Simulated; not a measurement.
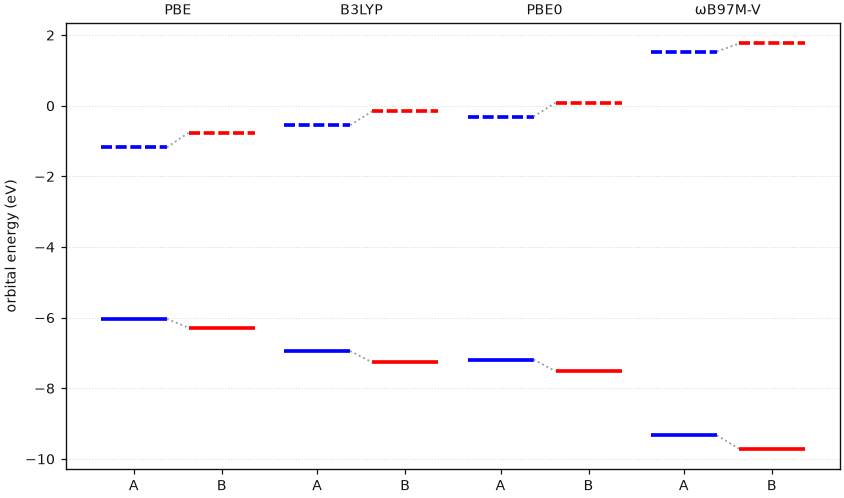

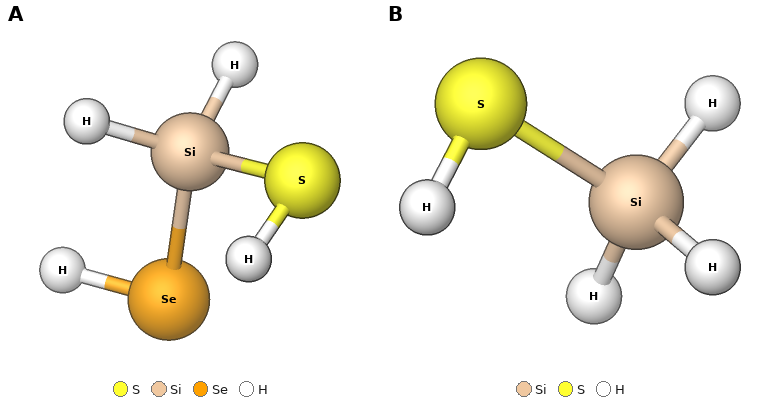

One change: A, SiH₄SeS (SMILES S[SiH2][SeH]), becomes B, SiH₄S (SMILES [SiH3]S). SeH on Si is replaced by H. HOMO (solid) and LUMO (dashed) computed in def2-TZVPP at PBE0-D4/def2-TZVP geometries, both minima by their frequencies, gas phase. Empty levels above zero depend strongly on the basis.

What does the change do to HOMO and LUMO?

Answer. PBE: the HOMO falls by 0.25 eV, the LUMO rises by 0.42 eV, and the separation goes from 4.86 to 5.53 eV. B3LYP: the HOMO falls by 0.32 eV, the LUMO rises by 0.39 eV, and the separation goes from 6.39 to 7.11 eV. PBE0: the HOMO falls by 0.33 eV, the LUMO rises by 0.40 eV, and the separation goes from 6.88 to 7.60 eV. ωB97M-V: the HOMO falls by 0.38 eV, the LUMO rises by 0.23 eV, and the separation goes from 10.87 to 11.47 eV.

Do the functionals agree on the effect?

Answer. They agree on the direction for both levels; the HOMO shift lies between −0.38 and −0.25 eV and the LUMO shift between 0.23 and 0.42 eV, while the separations themselves differ by up to 6.0 eV between functionals.
